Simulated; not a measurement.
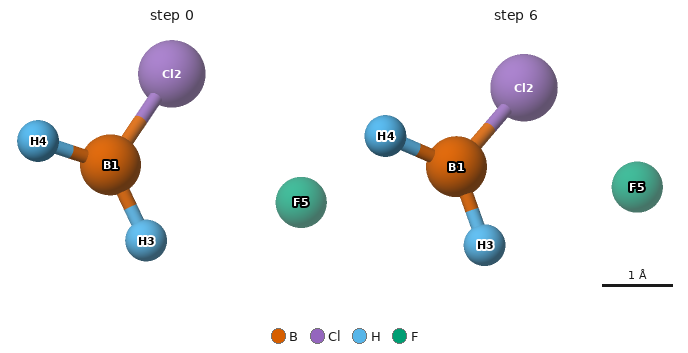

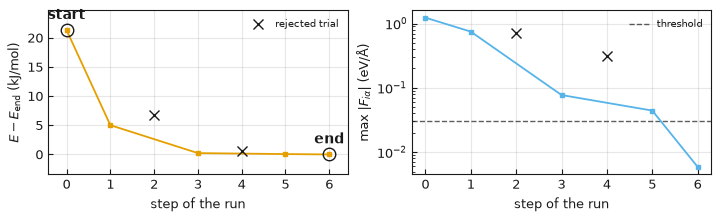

First and last geometry of a relaxation of BH$_{2}$ClF (multiplicity 2), with the history of the run. A ball-and-stick model, seen at a tilt.

The run was meant to prepare an end point of a later path (reaction) calculation, from a guessed geometry; whether the relaxed structure still is that end point isn't judged here.

Level of theory: UKS PBE/cc-pVDZ. Settings: collinear spin; force threshold 0.03 eV/Å; at most 50 steps.

**Read the history and describe the run.**

It converged. The energy falls by 21.3 kJ/mol in 4 accepted moves (6 points after the start). The largest force component goes from 1.2 to 0.0059 eV/Å. The line search rejected the trial steps at points 2, 4 of the run, counted from 0. F5 moves most after the best rigid fit: 0.25 Å. Largest moves by element: F 0.25 Å, Cl 0.23 Å, H 0.12 Å, B 0.04 Å. Among the contacts that change: Cl2–F5 2.688 → 2.237 Å, B1–Cl2 1.822 → 1.754 Å.

| step | E − E(0), kJ/mol | largest force component, eV/Å | note |
| --- | --- | --- | --- |
| 0 | 0.00 | 1.2356 |  |
| 1 | -16.31 | 0.7488 |  |
| 2 | -14.58 | 0.7009 | rejected |
| 3 | -21.10 | 0.0773 |  |
| 4 | -20.73 | 0.3157 | rejected |
| 5 | -21.27 | 0.0443 |  |
| 6 | -21.33 | 0.0059 |  |

Limits of the set-up: the start holds two separate molecules, 2.7 Å apart at their closest, whose relative position is a soft coordinate and is computed without a dispersion correction.

Time and hardware: the PBE/cc-pVDZ relaxation behind this (5 atoms in its input) took 12 s on one thread of Intel Xeon Platinum 8488C (Sapphire Rapids), with a peak memory of 0.15 GiB. Launch command: `dft run input.yaml --threads 1 --pin off --max-ram 2048MiB --backend cpu --events-out ev --progress --plain --runs-dir out`. The host was shared with other jobs. The program was a development build.
